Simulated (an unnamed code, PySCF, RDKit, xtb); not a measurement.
**CH7N3O: a search for the lowest isomer**

Given the formula CH7N3O and nothing else, which arrangement of the atoms is the most stable in the gas at 298.15 K, and what are its properties?

Plan: many cheap relaxations first (GFN2-xTB), then density-functional screening, relaxation at B3LYP/6-31G*, vibrations and a final energy. The numbers are computed, not measured.

4 further runs of the same task are left out: 4 set aside as unsound or not needed.

**1. Drawing up candidates**

All bonding patterns within simple valence rules are listed by program: one Lewis structure each, at most two rings and one unusual centre or charged pair. O–O, O–halogen and N–halogen bonds and N–N–N chains are not drawn. That gives 51 candidates.

c009 [NH-][N@H+](O)CN; c064 NON[CH-][NH3+]; c123 CN(N)ON; c155 NCO[N-][NH3+]; c174 CNONN; c205 NN[CH-][NH2+]O; c250 C[N@H+]([NH-])ON; c261 NC[N@H+](N)[O-]; c276 N[NH2+][C-](N)O; c280 NCN(N)O; c285 NN(O)[CH-][NH3+]; c304 NCN[NH2+][O-]; c321 [NH-][NH2+][C@H](N)O; c363 N[NH2+][CH-]NO; c372 NC[N-][NH2+]O; c405 CNNON; c407 NOC(N)N; c418 N[CH-][N@H+](N)O; c455 NC(N)(N)O; c462 [NH-][NH2+]OCN; c468 CNO[NH2+][NH-]; c473 [CH2-][N@H+](N)ON; c502 NCONN; c545 NC(N)[NH2+][O-]; c560 NCNNO; c577 NNCON; c600 N[C-]([NH3+])NO; c636 [NH3+][N-]CNO; c664 NNC[NH2+][O-]; c720 NNCNO; c727 N[C@H](O)[N-][NH3+]; c756 NNO[CH-][NH3+]; c770 N[NH2+][CH-]ON; c788 [CH2-][NH2+]ONN; c809 NN[C-]([NH3+])O; c821 [NH3+][CH-]NNO; c830 NO[C-](N)[NH3+]; c837 N[CH-][NH2+]NO; c880 NOC[N-][NH3+]; c883 NC[NH2+][N-]O; and 11 more.

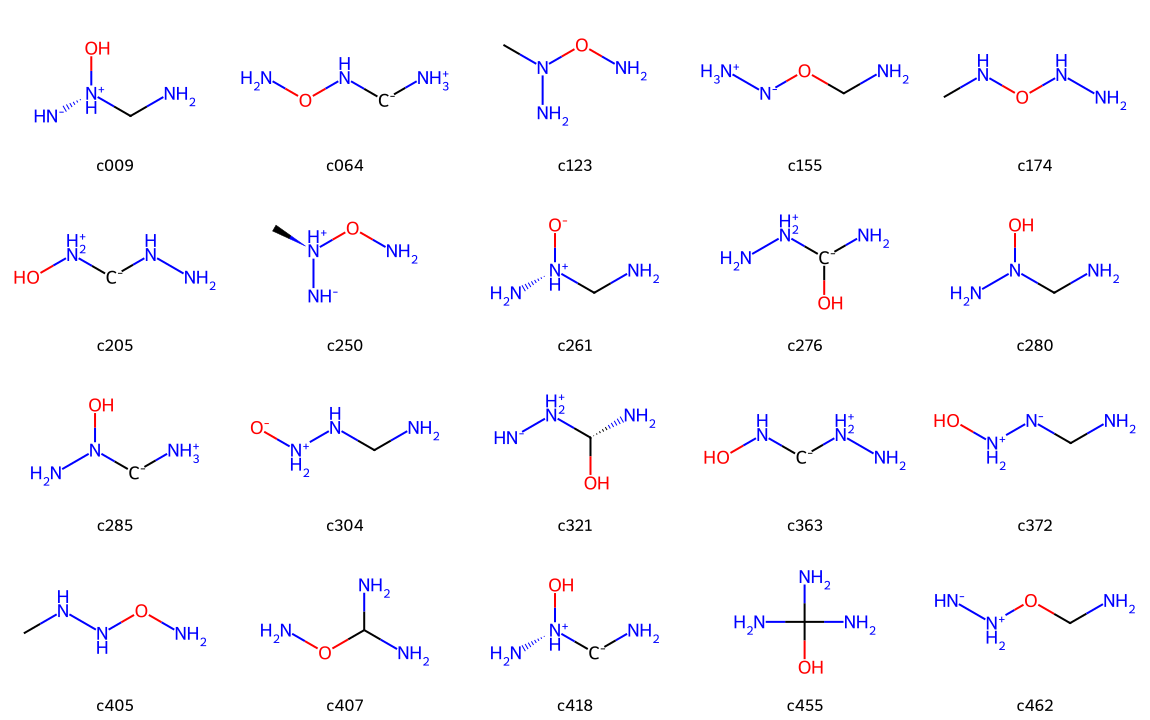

Structural formulas of the candidates (the first 20).

Candidates are built by distance geometry, with a force field where one applies, in up to four conformers (letters a to d).

**2. Search with GFN2-xTB**

All 99 starts are relaxed the same way. One of them, c468a (enumerated, embedded by distance geometry and MMFF94), in full:

start.xyz

```xyz
12
c468a
C      1.348287     2.531693     0.832021
N      0.834387     1.184944     1.093666
N     -1.229429     0.349473     0.490012
N     -2.254187    -0.311965     1.220963
O     -0.564627     1.257561     1.319849
H      0.916152     2.869027    -0.103626
H      1.069466     3.195145     1.671371
H      2.411788     2.469934     0.745840
H      1.166053     0.850028     1.983487
H     -0.482884    -0.310816     0.210088
H     -1.629503     0.758877    -0.316636
H     -1.895108    -0.742427     2.091098
```

Run with:

```sh
xtb start.xyz --gfn 2 --opt
```

The program printed (excerpt; [...] marks lines left out):

```text
* xtb version 6.7.1
[...]
          :  # basis functions                  27          :
[...]
          :  # electrons                        32          :
[...]
          :  Hamiltonian                  GFN2-xTB          :
[...]
          :  net charge                          0          :
          :  unpaired electrons                  0          :
[...]
   *** convergence criteria satisfied after 9 iterations ***
[...]
   *** GEOMETRY OPTIMIZATION CONVERGED AFTER 23 ITERATIONS ***
[...]
   *** convergence criteria satisfied after 3 iterations ***
[...]
         ::                     SUMMARY                     ::
         :::::::::::::::::::::::::::::::::::::::::::::::::::::
         :: total energy             -18.358309264531 Eh    ::
         :: gradient norm              0.000594415415 Eh/a0 ::
         :: HOMO-LUMO gap              2.253119580798 eV    ::
         ::.................................................::
         :: SCC energy               -18.512590979401 Eh    ::
         :: -> isotropic ES            0.051457551574 Eh    ::
         :: -> anisotropic ES         -0.004287354701 Eh    ::
         :: -> anisotropic XC          0.017100662562 Eh    ::
         :: -> dispersion             -0.005037827357 Eh    ::
         :: repulsion energy           0.154281714870 Eh    ::
         :: add. restraining           0.000000000000 Eh    ::
         :: total charge               0.000000000000 e     ::
         :::::::::::::::::::::::::::::::::::::::::::::::::::::
[...]
        16        2.0000           -0.3467120              -9.4345 (HOMO)
        17                         -0.2639114              -7.1814 (LUMO)
[...]
          | TOTAL ENERGY              -18.358309264531 Eh   |
          | GRADIENT NORM               0.000594415415 Eh/α |
          | HOMO-LUMO GAP               2.253119580798 eV   |
           -------------------------------------------------
[...]
```

**3. Distinct minima at GFN2-xTB**

99 of the 99 relaxations converged; 1 ended on a minimum already found. 98 distinct structures remain, the lowest 22 here:

| label | start | SMILES after | spin | energy (kcal/mol) | note |
| --- | --- | --- | --- | --- | --- |
| c455a | drawn | NC(N)(N)O | singlet | 0.0 |  |
| c996a | drawn | N=C(N)N.O | singlet | 1.1 | fell apart |
| c952a | drawn | NN[C@H](N)O | singlet | 22.2 |  |
| c952b | drawn | NN[C@H](N)O | singlet | 25.2 |  |
| c418a | drawn | N/C=N\N.O | singlet | 26.2 | fell apart |
| c363b | drawn | O.[H]/N=C/NN | singlet | 31.0 | fell apart |
| c321a | drawn | NC=O.NN | singlet | 34.1 | fell apart |
| c205a | drawn | O.[H]/N=C\NN | singlet | 34.3 | fell apart |
| c969b | drawn | NC(N)NO | singlet | 35.7 |  |
| c969a | drawn | NC(N)NO | singlet | 36.6 |  |
| c205b | drawn | O.[H]/N=C/NN | singlet | 38.1 | fell apart |
| c407a | drawn | NOC(N)N | singlet | 39.5 |  |
| c280b | drawn | NCN(N)O | singlet | 46.0 |  |
| c280a | drawn | NCN(N)O | singlet | 46.9 |  |
| c560b | drawn | NCNNO | singlet | 47.3 |  |
| c418b | drawn | O.[NH-]/[NH+]=C\N | singlet | 47.3 | fell apart |
| c900a | drawn | NO.[H]/N=C/N | singlet | 49.6 | fell apart |
| c900b | drawn | NO.[H]/N=C/N | singlet | 49.6 | fell apart |
| c502b | drawn | NCONN | singlet | 49.6 |  |
| c560a | drawn | NCNNO | singlet | 50.7 |  |
| c502a | drawn | NCONN | singlet | 51.5 |  |
| c720a | drawn | NNCNO | singlet | 54.4 |  |

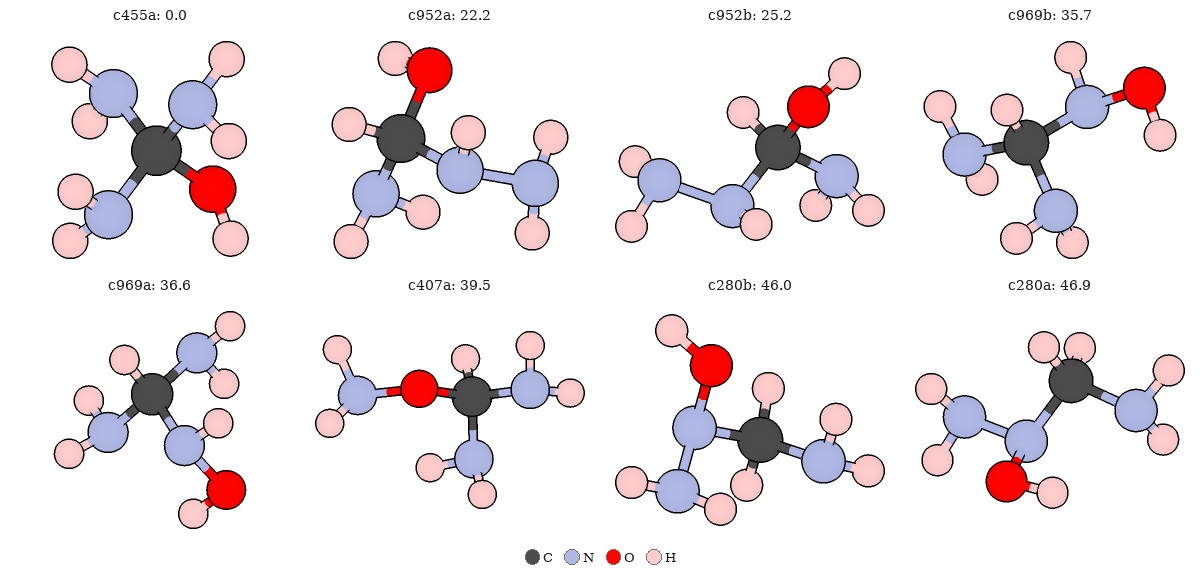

The 8 lowest minima that did not fall apart, with their GFN2-xTB energies in kcal/mol.

**4. Screening with a density functional**

A choice of the minima (the low ones first, few conformers of a pattern, up to a cap) and the lowest that fell apart get a single point at r2SCAN-D4/def2-SVP on the tight-binding geometry, and one at HF/STO-3G for comparison. The lowest singlets are also tried as triplets at the same geometry (label ending in t). The first, c455a:

input.yaml

```yaml
crystal:
  periodic: [false, false, false]
  atoms:
    - {symbol: C, position_ang: [-1.185022, 0.538458, 0.181043]}
    - {symbol: N, position_ang: [-1.055957, 0.894858, 1.569228]}
    - {symbol: "N", position_ang: [-2.600800, 0.649321, -0.139465]}
    - {symbol: N, position_ang: [-0.280460, 1.381887, -0.551526]}
    - {symbol: O, position_ang: [-0.797698, -0.778615, -0.118878]}
    - {symbol: H, position_ang: [-1.600422, 0.265082, 2.146070]}
    - {symbol: H, position_ang: [-0.081937, 0.834711, 1.838004]}
    - {symbol: H, position_ang: [-2.744175, 0.637888, -1.143075]}
    - {symbol: H, position_ang: [-2.982089, 1.505376, 0.241866]}
    - {symbol: H, position_ang: [-0.515380, 2.356917, -0.426993]}
    - {symbol: H, position_ang: [-0.266700, 1.137355, -1.532433]}
    - {symbol: H, position_ang: [-1.528195, -1.362067, 0.116729]}
basis:
  gaussian:
    orbitals: def2-SVP
hamiltonian:
  xc: r2scan
  dispersion: d4
scf:
  lower_state_search: off
```

Run with:

```sh
dft run input.yaml --threads 2 --pin off --max-ram 4350MiB --events-out events.jsonl --progress --plain --runs-dir runs
```

The program printed (excerpt; [...] marks lines left out):

```text
Warning: RAYON_NUM_THREADS=2 ignored (pool sized by the plan → 2); use --threads N
Functional definition: r2SCAN
  name "r2SCAN"
[...]
1223 factors; their error is unknown
[...]
mean field -7658.31081898 eV, -281.4377316079 hartree, gradient 2.9e-6 eV, S^2 0.000000; 0 other end points of the search recorded, 0 dependent functions left out
reference -7658.31082804 eV, -281.4377319408 hartree; 21, 21 occupied and 84, 84 virtual orbitals, 1223 factors
Total energy: -7658.36288056 eV, -281.4396448358 hartree
Checks for a lower state left out: stability, starts, cluster_reference, orbital_swaps, neighbouring_geometries, increment
```

Run time: 1.9 s. Hardware: 2 threads of Arm Neoverse V1, shared host.

Relative energies in kcal/mol, each column from its lowest structure that stays in one piece:

| label | SMILES | spin | GFN2-xTB | HF/STO-3G | r2SCAN-D4/def2-SVP |
| --- | --- | --- | --- | --- | --- |
| c996a | N=C(N)N.O | singlet | 1.1 | 36.5 | -5.0 |
| c455a | NC(N)(N)O | singlet | 0.0 | 0.0 | 0.0 |
| c952a | NN[C@H](N)O | singlet | 22.2 | 17.9 | 30.0 |
| c952b | NN[C@H](N)O | singlet | 25.2 | 19.9 | 38.7 |
| c969b | NC(N)NO | singlet | 35.7 | 23.8 | 45.6 |
| c455at | NC(N)(N)O | triplet | – | – | 140.7 |
| c952at | NN[C@H](N)O | triplet | – | – | 179.0 |

**5. Refinement at B3LYP/6-31G***

3 candidates are relaxed at B3LYP/6-31G* (chosen among the lowest in one piece). The first, c455a:

input.yaml: that of step 4 with these lines changed.

```diff
@@ -4,4 +4,4 @@
     - {symbol: C, position_ang: [-1.185022, 0.538458, 0.181043]}
-    - {symbol: N, position_ang: [-1.055957, 0.894858, 1.569228]}
-    - {symbol: "N", position_ang: [-2.600800, 0.649321, -0.139465]}
+    - {symbol: "N", position_ang: [-1.055957, 0.894858, 1.569228]}
+    - {symbol: N, position_ang: [-2.600800, 0.649321, -0.139465]}
     - {symbol: N, position_ang: [-0.280460, 1.381887, -0.551526]}
@@ -17,7 +17,8 @@
   gaussian:
-    orbitals: def2-SVP
+    orbitals: 6-31G_st_-spherical.json
 hamiltonian:
-  xc: r2scan
-  dispersion: d4
+  xc: {name: B3LYP}
 scf:
-  lower_state_search: off
+  lower_state_search: "off"
+relax:
+  f_tol: 0.003
```

The basis set 6-31G* is read from a file made from the Basis Set Exchange's data (not shown).

Run with:

```sh
dft run input.yaml --threads 2 --pin off --max-ram 4350MiB --events-out events.jsonl --progress --plain --runs-dir runs
```

The program printed:

```text
Warning: RAYON_NUM_THREADS=2 ignored (pool sized by the plan → 2); use --threads N
The last accepted step is kept in runs//last_step.txt (removed where the run ends without a failure and the disk answers)
Functional definition: B3LYP
  name "B3LYP"
  parameter a0 = 0.2
  parameter ax = 0.72
  parameter ac = 0.81
  exchange = (1 - a0 - ax)*slater_x + ax*b88_x + a0*exact_x
  correlation = (1 - ac)*vwn_rpa_c + ac*lyp_c
these checks for a lower state are left out or cut short: stability, starts, cluster_reference, orbital_swaps, neighbouring_geometries, increment
1021 factors; integrals over basis functions are off by at most 3.6e-4 eV
mean field evaluation 1: about -7655.2527 eV, gradient 8.0e1 eV
mean field evaluation 2: about -7647.7256 eV, gradient 1.0e2 eV
mean field evaluation 4: about -7667.4473 eV, gradient 2.5e0 eV
mean field evaluation 8: about -7667.5006 eV, gradient 9.4e-2 eV
mean field evaluation 16: about -7667.5006 eV, gradient 1.5e-5 eV
mean field -7667.50057675 eV, -281.7754489769 hartree, gradient 1.5e-6 eV, S^2 0.000000; 0 other end points of the search recorded, 0 dependent functions left out
the calculation of the forces begins
reference -7667.50076561 eV, -281.7754559174 hartree; 21, 21 occupied and 63, 63 virtual orbitals, 1021 factors
relax step   1: F+E_penalty+E_count = -7667.50057675 eV  Δ(F+E_penalty+E_count) = +0.000e0 eV  max|allowed force component| = 7.212e-1 eV/Å  Δτ_max = 0.0000 Å  (16 SCF iters, accepted)
these checks for a lower state are left out or cut short: stability, starts, cluster_reference, orbital_swaps, neighbouring_geometries, increment
1021 factors; integrals over basis functions are off by at most 3.6e-4 eV
mean field -7667.53844685 eV, -281.7768406777 hartree, gradient 9.8e-7 eV, S^2 0.000000; 0 other end points of the search recorded, 0 dependent functions left out
the calculation of the forces begins
reference -7667.53863529 eV, -281.7768476026 hartree; 21, 21 occupied and 63, 63 virtual orbitals, 1021 factors
relax step   2: F+E_penalty+E_count = -7667.53844685 eV  Δ(F+E_penalty+E_count) = -3.787e-2 eV  max|allowed force component| = 2.567e-1 eV/Å  Δτ_max = 0.0434 Å  (20 SCF iters, accepted)
these checks for a lower state are left out or cut short: stability, starts, cluster_reference, orbital_swaps, neighbouring_geometries, increment
1021 factors; integrals over basis functions are off by at most 3.6e-4 eV
mean field evaluation 32: about -7667.5475 eV, gradient 1.0e-6 eV
mean field -7667.54754371 eV, -281.7771749810 hartree, gradient 1.0e-6 eV, S^2 0.000000; 0 other end points of the search recorded, 0 dependent functions left out
the calculation of the forces begins
reference -7667.54773151 eV, -281.7771818826 hartree; 21, 21 occupied and 63, 63 virtual orbitals, 1021 factors
relax step   3: F+E_penalty+E_count = -7667.54754371 eV  Δ(F+E_penalty+E_count) = -9.097e-3 eV  max|allowed force component| = 5.514e-2 eV/Å  Δτ_max = 0.0362 Å  (19 SCF iters, accepted)
[... 5 lines left out ...]
relax step   4: F+E_penalty+E_count = -7667.54764527 eV  Δ(F+E_penalty+E_count) = -1.016e-4 eV  max|allowed force component| = 1.269e-1 eV/Å  Δτ_max = 0.0291 Å  (19 SCF iters, accepted)
[... 5 lines left out ...]
relax step   5: F+E_penalty+E_count = -7667.54837156 eV  Δ(F+E_penalty+E_count) = -7.263e-4 eV  max|allowed force component| = 2.648e-2 eV/Å  Δτ_max = 0.0093 Å  (20 SCF iters, accepted)
[... 5 lines left out ...]
relax step   6: F+E_penalty+E_count = -7667.54841396 eV  Δ(F+E_penalty+E_count) = -4.239e-5 eV  max|allowed force component| = 8.505e-3 eV/Å  Δτ_max = 0.0073 Å  (13 SCF iters, accepted)
these checks for a lower state are left out or cut short: stability, starts, cluster_reference, orbital_swaps, neighbouring_geometries, increment
1021 factors; integrals over basis functions are off by at most 3.6e-4 eV
mean field -7667.54843241 eV, -281.7772076402 hartree, gradient 2.5e-6 eV, S^2 0.000000; 0 other end points of the search recorded, 0 dependent functions left out
the calculation of the forces begins
reference -7667.54862001 eV, -281.7772145341 hartree; 21, 21 occupied and 63, 63 virtual orbitals, 1021 factors
relax step   7: F+E_penalty+E_count = -7667.54843241 eV  Δ(F+E_penalty+E_count) = -1.845e-5 eV  max|allowed force component| = 2.704e-3 eV/Å  Δτ_max = 0.0030 Å  (12 SCF iters, accepted)
Total energy: -7667.54862001 eV, -281.7772145341 hartree
Atom 0 at    -1.181668     0.550413     0.189141 Å, force     0.001074     0.002704     0.000181 eV/Å
Atom 1 at    -1.043438     0.907181     1.584862 Å, force    -0.000402    -0.000997    -0.000067 eV/Å
Atom 2 at    -2.617183     0.638146    -0.103213 Å, force    -0.002458     0.001000    -0.000177 eV/Å
Atom 3 at    -0.255447     1.396107    -0.541937 Å, force     0.000662     0.001425    -0.000819 eV/Å
Atom 4 at    -0.785111    -0.769642    -0.163314 Å, force    -0.000716    -0.002003     0.000281 eV/Å
Atom 5 at    -1.627375     0.295892     2.151405 Å, force    -0.000182    -0.000151     0.000290 eV/Å
Atom 6 at    -0.072399     0.766746     1.852484 Å, force     0.000308     0.000464     0.000253 eV/Å
Atom 7 at    -2.762324     0.555402    -1.107729 Å, force     0.000413    -0.000701     0.000339 eV/Å
Atom 8 at    -2.971906     1.544847     0.194343 Å, force     0.000449    -0.000401    -0.000003 eV/Å
Atom 9 at    -0.530374     2.369580    -0.444518 Å, force     0.000051    -0.001767     0.000289 eV/Å
Atom 10 at    -0.260181     1.141342    -1.526267 Å, force     0.000029     0.000237    -0.000167 eV/Å
Atom 11 at    -1.531428    -1.334842     0.095314 Å, force     0.000772     0.000190    -0.000400 eV/Å
Dipole moment:    -0.354834     0.108503    -0.129902 e Å
Checks for a lower state left out: stability, starts, cluster_reference, orbital_swaps, neighbouring_geometries, increment
```

Run time: 13 s. Hardware: 2 threads of Arm Neoverse V1, shared host.

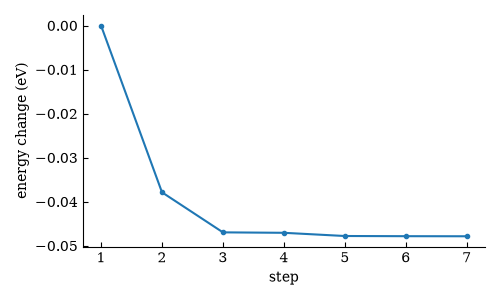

Energy along the run, all evaluated steps.

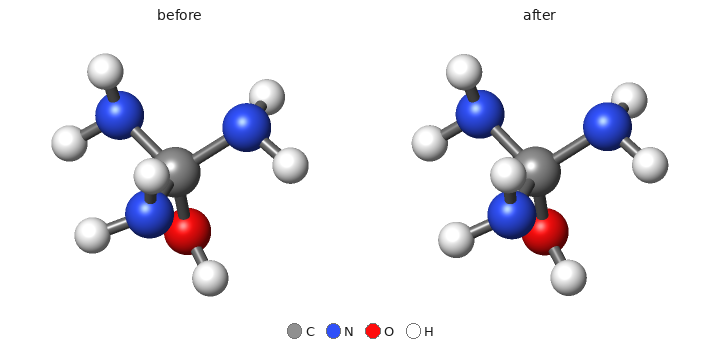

Before and after, at one scale.

After the run. Bond lengths: C1–N2 1.447 Å, C1–N3 1.468 Å, C1–N4 1.452 Å, C1–O5 1.423 Å, N2–H6 1.018 Å, N2–H7 1.017 Å, N3–H8 1.018 Å, N3–H9 1.018 Å, N4–H10 1.016 Å, N4–H11 1.017 Å, O5–H12 0.971 Å. Some angles: N2–C1–N3 105.7°, N2–C1–N4 106.3°, N2–C1–O5 116.2°, N3–C1–N4 119.3°, N3–C1–O5 106.2°, N4–C1–O5 103.8°, C1–N2–H6 109.5°, C1–N2–H7 108.1°, C1–N3–H8 109.3°, C1–N3–H9 109.6°.

**6. After refinement**

| label | spin | r2SCAN-D4/def2-SVP (kcal/mol) | B3LYP/6-31G*, relaxed (kcal/mol) | time |
| --- | --- | --- | --- | --- |
| c455a | singlet | 0.0 | 0.0 | 13 s |
| c952b | singlet | 38.7 | 25.7 | 40 s |
| c952a | singlet | 30.0 | 25.7 | 16 s |

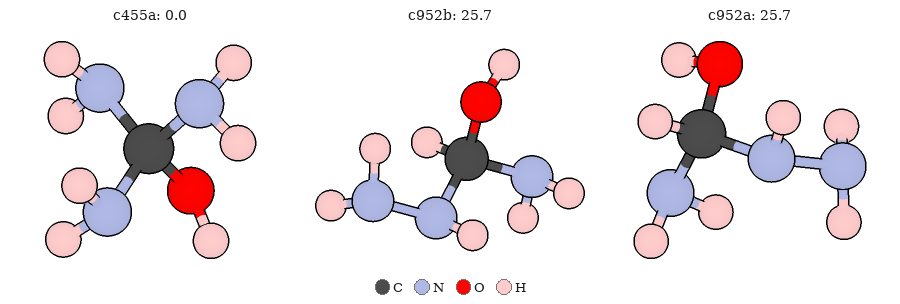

The relaxed structures, with energies at B3LYP/6-31G* in kcal/mol.

[end of part 1 of 3]
